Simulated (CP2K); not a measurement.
# Near-edge X-ray absorption of methylsilane by TDDFT, part 2 of 3

Aim: the absorption lines of gas-phase methylsilane (Si L₂,₃ and C K edges), atom by atom, and how they depend on functional, basis and the core-level correction.

CP2K 2026.2; core excitations of methylsilane by linear-response TDDFT with core-valence separation.

So far. Step 2 (Geometry): The optimisation converged. Bond lengths (Å): C1–Si2 1.875, C–H 1.098, Si–H 1.492. Step 4 (GW2X correction, Si L₂,₃ edge): The lowest line over the strength cut lies at 105.00 eV, against 101.15 eV (PBEh(45%), aug-pc-1).

## (5) C K edge, PBEh(45%), aug-pc-1

Level of this step: core excitations by linear-response TDDFT with core-valence separation, all-electron GAPW, PBEh(45%) (CP2K).

One atom of each bonding pattern is excited: C1 (bonded to Si and 3 H).

Input file run.inp:

```
&GLOBAL
  PROJECT mol
  RUN_TYPE ENERGY
  PRINT_LEVEL LOW
&END GLOBAL
&FORCE_EVAL
  &DFT
    BASIS_SET_FILE_NAME EMSL_BASIS_SETS
    POTENTIAL_FILE_NAME POTENTIAL
    AUTO_BASIS RI_XAS MEDIUM
    CHARGE 0
    &MGRID
      CUTOFF 300
      REL_CUTOFF 50
      NGRIDS 5
    &END MGRID
    &QS
      METHOD GAPW
    &END QS
    &POISSON
      PERIODIC NONE
      PSOLVER WAVELET
    &END POISSON
    &SCF
      SCF_GUESS ATOMIC
      EPS_SCF 1.0E-07
      MAX_SCF 60
    &END SCF
    &XC
      &XC_FUNCTIONAL
        &HYB_GGA_XC_PBEH
          _BETA 0.45
        &END HYB_GGA_XC_PBEH
      &END XC_FUNCTIONAL
      &HF
        FRACTION 0.45
        &MEMORY
          MAX_MEMORY 3000
        &END MEMORY
      &END HF
    &END XC
    &XAS_TDP
      &DONOR_STATES
        DEFINE_EXCITED BY_INDEX
        ATOM_LIST 1
        STATE_TYPES 1s
        N_SEARCH 6
        LOCALIZE
      &END DONOR_STATES
      TAMM_DANCOFF T
      N_EXCITED 30
      GRID C 150 200
      &KERNEL
        RI_REGION 3
        &XC_FUNCTIONAL
          &HYB_GGA_XC_PBEH
            _BETA 0.45
          &END HYB_GGA_XC_PBEH
        &END XC_FUNCTIONAL
        &EXACT_EXCHANGE
          FRACTION 0.45
        &END EXACT_EXCHANGE
      &END KERNEL
    &END XAS_TDP
    &LOCALIZE
    &END LOCALIZE
  &END DFT
  &SUBSYS
    &CELL
      ABC 11 11 11
      PERIODIC NONE
    &END CELL
    &TOPOLOGY
      &CENTER_COORDINATES
      &END CENTER_COORDINATES
    &END TOPOLOGY
    &COORD
      C    -0.982726   -0.114582    0.016267
      Si    0.879378    0.103189   -0.015156
      H    -1.446514    0.574278    0.735471
      H    -1.251707   -1.139255    0.307612
      H    -1.418846    0.082120   -0.972505
      H     1.244606    1.495228   -0.410203
      H     1.507343   -0.835228   -0.991007
      H     1.468465   -0.165750    1.329522
    &END COORD
    &KIND C
      BASIS_SET aug-pc-1
      POTENTIAL ALL
    &END KIND
    &KIND Si
      BASIS_SET aug-pc-1
      POTENTIAL ALL
    &END KIND
    &KIND H
      BASIS_SET aug-pc-1
      POTENTIAL ALL
    &END KIND
  &END SUBSYS
&END FORCE_EVAL
```

On the command line:

```bash
> OMP_NUM_THREADS=2 cp2k.psmp -i run.inp -o run.out
```

Numbers of over 12 decimals in the logs are rounded to 6 here.

The program printed:

```text
 [... SCF ...]
 Total energy:                                              -331.053041
 [...]
  # Start of calculations for donor state of type 1s for atom   1 of kind C
    The following localized MO(s) have been associated with the donor state(s)
    based on the overlap with the components of a minimal STO basis:
                                             Spin   MO index     overlap(sum)
                                                1          2          0.99666
    The next best overlap for spin 1 is 0.00000 for MO with index    1
    Mulliken population analysis retricted to the associated MO(s) yields:
                                                  Spin  MO index     charge
                                                     1         2      0.997
    Calculations done:
    First singlet XAS excitation energy (eV):                283.006310
  !===========================================================================!
  !     End of TDDFPT driven X-rays absorption spectroscopy calculations      !
  !===========================================================================!
 ENERGY| Total FORCE_EVAL ( QS ) energy [hartree]           -331.053041
```

Run time: 25 s. Hardware: 2 threads of Arm Neoverse V1, shared host; peak memory 1.2 GiB.

104 basis functions. The leading line of an atom is its first one with 35 % of the strongest within 2.5 eV of its lowest line over the strength cut. The first lines with a strength over 0.0015, states within 0.01 eV together:

```csv
atom,energy (eV),states,"strength, one atom"
C1 (bonded to Si and 3 H),283.96,3,0.0605
,284.49,1,0.0063
,285.22,2,0.0070
,285.43,2,0.0017
,285.72,1,0.0104
,286.05,1,0.0025
,286.17,2,0.0233
```

On this uncorrected scale the thresholds (GW2X ionisation energy less its shift, from the run below) lie at C1 285.3 eV; lines above them are discretised continuum.

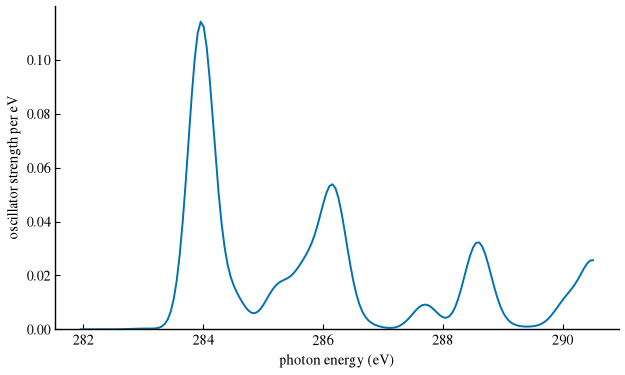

The C K spectrum of all atoms, Gaussian full width 0.5 eV.

## (6) GW2X correction, C K edge

Changed: GW2X switched on. The orbitals of the earlier run with this functional and basis are copied in, so most of the SCF is skipped.

run.inp: that of step 5 with these lines changed.

```diff
@@ -24,3 +24,3 @@
     &SCF
-      SCF_GUESS ATOMIC
+      SCF_GUESS RESTART
       EPS_SCF 1.0E-07
@@ -63,2 +63,4 @@
       &END KERNEL
+      &GW2X
+      &END GW2X
     &END XAS_TDP
```

The program printed:

```text
 [... SCF ...]
 Total energy:                                              -331.053041
 [...]
  # Start of calculations for donor state of type 1s for atom   1 of kind C
    The following localized MO(s) have been associated with the donor state(s)
    based on the overlap with the components of a minimal STO basis:
                                             Spin   MO index     overlap(sum)
                                                1          2          0.99666
[...]
4                        0.000001
      Final GW2X shift for this donor MO (eV):   5.841752
    Calculations done:
    First singlet XAS excitation energy (eV):                288.848065
    Ionization potentials for XPS (GW2X):                    291.137332
  !===========================================================================!
  !     End of TDDFPT driven X-rays absorption spectroscopy calculations      !
  !===========================================================================!
 ENERGY| Total FORCE_EVAL ( QS ) energy [hartree]           -330.270470
```

Run time: 11 s. Hardware: 2 threads; peak memory 1.2 GiB.

The closing ENERGY line (-330.270 Ha) differs from the SCF total energy (-331.053 Ha); it is printed after the GW2X step and isn't used here.

Against PBEh(45%) in aug-pc-1, the leading line moves by +5.85 eV, to 289.81 eV.

```csv
atom,GW2X shift (eV),core ionisation energy (eV),leading line (eV),term value (eV)
C1,5.84,291.14,289.81,1.33
```

## (7) Another functional, Si L₂,₃ edge

Changed: functional from PBEh(45%) to PBE0.

Input file run.inp:

```
&GLOBAL
  PROJECT mol
  RUN_TYPE ENERGY
  PRINT_LEVEL LOW
&END GLOBAL
&FORCE_EVAL
  &DFT
    BASIS_SET_FILE_NAME EMSL_BASIS_SETS
    POTENTIAL_FILE_NAME POTENTIAL
    AUTO_BASIS RI_XAS MEDIUM
    CHARGE 0
    &MGRID
      CUTOFF 300
      REL_CUTOFF 50
      NGRIDS 5
    &END MGRID
    &QS
      METHOD GAPW
    &END QS
    &POISSON
      PERIODIC NONE
      PSOLVER WAVELET
    &END POISSON
    &SCF
      SCF_GUESS ATOMIC
      EPS_SCF 1.0E-07
      MAX_SCF 60
    &END SCF
    &RELATIVISTIC
      METHOD ZORA
      ZORA_TYPE MP
      TRANSFORMATION ATOM
    &END RELATIVISTIC
    &XC
      &XC_FUNCTIONAL
        &HYB_GGA_XC_PBEH
        &END HYB_GGA_XC_PBEH
      &END XC_FUNCTIONAL
      &HF
        FRACTION 0.25
        &MEMORY
          MAX_MEMORY 3000
        &END MEMORY
      &END HF
    &END XC
    &XAS_TDP
      &DONOR_STATES
        DEFINE_EXCITED BY_INDEX
        ATOM_LIST 2
        STATE_TYPES 2p
        N_SEARCH 6
        LOCALIZE
      &END DONOR_STATES
      TAMM_DANCOFF T
      N_EXCITED 16
      EXCITATIONS RCS_SINGLET
      EXCITATIONS RCS_TRIPLET
      SOC
      GRID Si 150 200
      &KERNEL
        RI_REGION 3
        &XC_FUNCTIONAL
          &HYB_GGA_XC_PBEH
          &END HYB_GGA_XC_PBEH
        &END XC_FUNCTIONAL
        &EXACT_EXCHANGE
          FRACTION 0.25
        &END EXACT_EXCHANGE
      &END KERNEL
    &END XAS_TDP
    &LOCALIZE
    &END LOCALIZE
  &END DFT
  &SUBSYS
    &CELL
      ABC 11 11 11
      PERIODIC NONE
    &END CELL
    &TOPOLOGY
      &CENTER_COORDINATES
      &END CENTER_COORDINATES
    &END TOPOLOGY
    &COORD
      C    -0.982726   -0.114582    0.016267
      Si    0.879378    0.103189   -0.015156
      H    -1.446514    0.574278    0.735471
      H    -1.251707   -1.139255    0.307612
      H    -1.418846    0.082120   -0.972505
      H     1.244606    1.495228   -0.410203
      H     1.507343   -0.835228   -0.991007
      H     1.468465   -0.165750    1.329522
    &END COORD
    &KIND C
      BASIS_SET aug-pc-1
      POTENTIAL ALL
    &END KIND
    &KIND Si
      BASIS_SET aug-pc-1
      POTENTIAL ALL
    &END KIND
    &KIND H
      BASIS_SET aug-pc-1
      POTENTIAL ALL
    &END KIND
  &END SUBSYS
&END FORCE_EVAL
```

The program printed:

```text
 [... SCF ...]
 Total energy:                                              -331.905526
 [...]
  # Start of calculations for donor state of type 2p for atom   2 of kind Si
    The following localized MO(s) have been associated with the donor state(s)
    based on the overlap with the components of a minimal STO basis:
                                             Spin   MO index     overlap(sum)
                                                1          4          1.12718
[...]
1         6      1.000
    Calculations done:
    First singlet XAS excitation energy (eV):                 97.945057
    First triplet XAS excitation energy (eV):                 97.809993
    First SOC XAS excitation energy (eV):                     97.638946
  !===========================================================================!
  !     End of TDDFPT driven X-rays absorption spectroscopy calculations      !
  !===========================================================================!
 ENERGY| Total FORCE_EVAL ( QS ) energy [hartree]           -331.905526
```

The job ended after 27 s (2 threads; peak memory 1.1 GiB; 46 s of CPU time).

The lowest line over the strength cut lies at 97.76 eV, against 101.15 eV (PBEh(45%), aug-pc-1).

## (8) Another functional, C K edge

Changed: functional from PBEh(45%) to BHandHLYP.

run.inp: that of step 5 with these lines changed.

```diff
@@ -30,8 +30,7 @@
       &XC_FUNCTIONAL
-        &HYB_GGA_XC_PBEH
-          _BETA 0.45
-        &END HYB_GGA_XC_PBEH
+        &HYB_GGA_XC_BHANDHLYP
+        &END HYB_GGA_XC_BHANDHLYP
       &END XC_FUNCTIONAL
       &HF
-        FRACTION 0.45
+        FRACTION 0.5
         &MEMORY
@@ -55,8 +54,7 @@
         &XC_FUNCTIONAL
-          &HYB_GGA_XC_PBEH
-            _BETA 0.45
-          &END HYB_GGA_XC_PBEH
+          &HYB_GGA_XC_BHANDHLYP
+          &END HYB_GGA_XC_BHANDHLYP
         &END XC_FUNCTIONAL
         &EXACT_EXCHANGE
-          FRACTION 0.45
+          FRACTION 0.5
         &END EXACT_EXCHANGE
```

The program printed:

```text
 [... SCF ...]
 Total energy:                                              -331.167668
 [...]
  # Start of calculations for donor state of type 1s for atom   1 of kind C
    The following localized MO(s) have been associated with the donor state(s)
    based on the overlap with the components of a minimal STO basis:
                                             Spin   MO index     overlap(sum)
                                                1          2          0.99665
    The next best overlap for spin 1 is 0.00000 for MO with index    1
    Mulliken population analysis retricted to the associated MO(s) yields:
                                                  Spin  MO index     charge
                                                     1         2      0.997
    Calculations done:
    First singlet XAS excitation energy (eV):                285.011272
  !===========================================================================!
  !     End of TDDFPT driven X-rays absorption spectroscopy calculations      !
  !===========================================================================!
 ENERGY| Total FORCE_EVAL ( QS ) energy [hartree]           -331.167668
```

Wall time 24 s (2 threads); peak memory 1.2 GiB; 41 s of CPU time.

Against PBEh(45%) in aug-pc-1, the leading line moves by +1.98 eV, to 285.94 eV; the strength of C1's goes from 0.0605 to 0.0515. The next line of C1 over the strength cut lies 0.15 eV higher, against 0.53.

## (9) GW2X on another functional, Si L₂,₃ edge

Changed: functional from PBEh(45%) to PBE0 and GW2X switched on. The orbitals of the earlier run with this functional and basis are copied in, so most of the SCF is skipped.

Input file run.inp:

```
&GLOBAL
  PROJECT mol
  RUN_TYPE ENERGY
  PRINT_LEVEL LOW
&END GLOBAL
&FORCE_EVAL
  &DFT
    BASIS_SET_FILE_NAME EMSL_BASIS_SETS
    POTENTIAL_FILE_NAME POTENTIAL
    AUTO_BASIS RI_XAS MEDIUM
    CHARGE 0
    &MGRID
      CUTOFF 300
      REL_CUTOFF 50
      NGRIDS 5
    &END MGRID
    &QS
      METHOD GAPW
    &END QS
    &POISSON
      PERIODIC NONE
      PSOLVER WAVELET
    &END POISSON
    &SCF
      SCF_GUESS RESTART
      EPS_SCF 1.0E-07
      MAX_SCF 60
    &END SCF
    &RELATIVISTIC
      METHOD ZORA
      ZORA_TYPE MP
      TRANSFORMATION ATOM
    &END RELATIVISTIC
    &XC
      &XC_FUNCTIONAL
        &HYB_GGA_XC_PBEH
        &END HYB_GGA_XC_PBEH
      &END XC_FUNCTIONAL
      &HF
        FRACTION 0.25
        &MEMORY
          MAX_MEMORY 3000
        &END MEMORY
      &END HF
    &END XC
    &XAS_TDP
      &DONOR_STATES
        DEFINE_EXCITED BY_INDEX
        ATOM_LIST 2
        STATE_TYPES 2p
        N_SEARCH 6
        LOCALIZE
      &END DONOR_STATES
      TAMM_DANCOFF T
      N_EXCITED 16
      EXCITATIONS RCS_SINGLET
      EXCITATIONS RCS_TRIPLET
      SOC
      GRID Si 150 200
      &KERNEL
        RI_REGION 3
        &XC_FUNCTIONAL
          &HYB_GGA_XC_PBEH
          &END HYB_GGA_XC_PBEH
        &END XC_FUNCTIONAL
        &EXACT_EXCHANGE
          FRACTION 0.25
        &END EXACT_EXCHANGE
      &END KERNEL
      &GW2X
      &END GW2X
    &END XAS_TDP
    &LOCALIZE
    &END LOCALIZE
  &END DFT
  &SUBSYS
    &CELL
      ABC 11 11 11
      PERIODIC NONE
    &END CELL
    &TOPOLOGY
      &CENTER_COORDINATES
      &END CENTER_COORDINATES
    &END TOPOLOGY
    &COORD
      C    -0.982726   -0.114582    0.016267
      Si    0.879378    0.103189   -0.015156
      H    -1.446514    0.574278    0.735471
      H    -1.251707   -1.139255    0.307612
      H    -1.418846    0.082120   -0.972505
      H     1.244606    1.495228   -0.410203
      H     1.507343   -0.835228   -0.991007
      H     1.468465   -0.165750    1.329522
    &END COORD
    &KIND C
      BASIS_SET aug-pc-1
      POTENTIAL ALL
    &END KIND
    &KIND Si
      BASIS_SET aug-pc-1
      POTENTIAL ALL
    &END KIND
    &KIND H
      BASIS_SET aug-pc-1
      POTENTIAL ALL
    &END KIND
  &END SUBSYS
&END FORCE_EVAL
```

The program printed:

```text
 [... SCF ...]
 Total energy:                                              -331.905526
 [...]
  # Start of calculations for donor state of type 2p for atom   2 of kind Si
    The following localized MO(s) have been associated with the donor state(s)
    based on the overlap with the components of a minimal STO basis:
                                             Spin   MO index     overlap(sum)
                                                1          4          1.12718
[...]
First SOC XAS excitation energy (eV):                    105.819058
    Ionization potentials for XPS (GW2X + SOC):              108.089383
                                                             107.498730
                                                             107.461476
  !===========================================================================!
  !     End of TDDFPT driven X-rays absorption spectroscopy calculations      !
  !===========================================================================!
 ENERGY| Total FORCE_EVAL ( QS ) energy [hartree]           -331.152982
```

It took 13 s on 2 threads; peak memory 1.1 GiB; 21 s of CPU time.

The closing ENERGY line (-331.153 Ha) differs from the SCF total energy (-331.906 Ha); it is printed after the GW2X step and isn't used here.

The lowest line over the strength cut lies at 105.95 eV, against 101.15 eV (PBEh(45%), aug-pc-1).

Core ionisation energies at this level: Si2 107.46/107.50/108.09 eV; the 2p½ level lies 0.61 eV above the 2p3/2 pair.

## (10) GW2X on another functional, C K edge

Changed: functional from PBEh(45%) to BHandHLYP and GW2X switched on. The orbitals of the earlier run with this functional and basis are copied in, so most of the SCF is skipped.

run.inp: that of step 5 with these lines changed.

```diff
@@ -24,3 +24,3 @@
     &SCF
-      SCF_GUESS ATOMIC
+      SCF_GUESS RESTART
       EPS_SCF 1.0E-07
@@ -30,8 +30,7 @@
       &XC_FUNCTIONAL
-        &HYB_GGA_XC_PBEH
-          _BETA 0.45
-        &END HYB_GGA_XC_PBEH
+        &HYB_GGA_XC_BHANDHLYP
+        &END HYB_GGA_XC_BHANDHLYP
       &END XC_FUNCTIONAL
       &HF
-        FRACTION 0.45
+        FRACTION 0.5
         &MEMORY
@@ -55,10 +54,11 @@
         &XC_FUNCTIONAL
-          &HYB_GGA_XC_PBEH
-            _BETA 0.45
-          &END HYB_GGA_XC_PBEH
+          &HYB_GGA_XC_BHANDHLYP
+          &END HYB_GGA_XC_BHANDHLYP
         &END XC_FUNCTIONAL
         &EXACT_EXCHANGE
-          FRACTION 0.45
+          FRACTION 0.5
         &END EXACT_EXCHANGE
       &END KERNEL
+      &GW2X
+      &END GW2X
     &END XAS_TDP
```

The program printed:

```text
 [... SCF ...]
 Total energy:                                              -331.167668
 [...]
  # Start of calculations for donor state of type 1s for atom   1 of kind C
    The following localized MO(s) have been associated with the donor state(s)
    based on the overlap with the components of a minimal STO basis:
                                             Spin   MO index     overlap(sum)
                                                1          2          0.99665
[...]
4                        0.000001
      Final GW2X shift for this donor MO (eV):   3.389320
    Calculations done:
    First singlet XAS excitation energy (eV):                288.400591
    Ionization potentials for XPS (GW2X):                    291.063539
  !===========================================================================!
  !     End of TDDFPT driven X-rays absorption spectroscopy calculations      !
  !===========================================================================!
 ENERGY| Total FORCE_EVAL ( QS ) energy [hartree]           -330.271893
```

The job ended after 11 s (2 threads; peak memory 1.2 GiB).

The closing ENERGY line (-330.272 Ha) differs from the SCF total energy (-331.168 Ha); it is printed after the GW2X step and isn't used here.

[end of part 2 of 3]

[Banner, clock and machine lines of the logs are left out without a mark of their own.]

[Logs are printed without paths, hosts, clocks, repeated set-up lines and the standing remarks that a program may print on its own settings, such as how far it seeks lower states.]

[Hosts, paths, dates, database ids (printed as entryN), source tags and the programs' standing remarks are cut or masked in the printed files.]
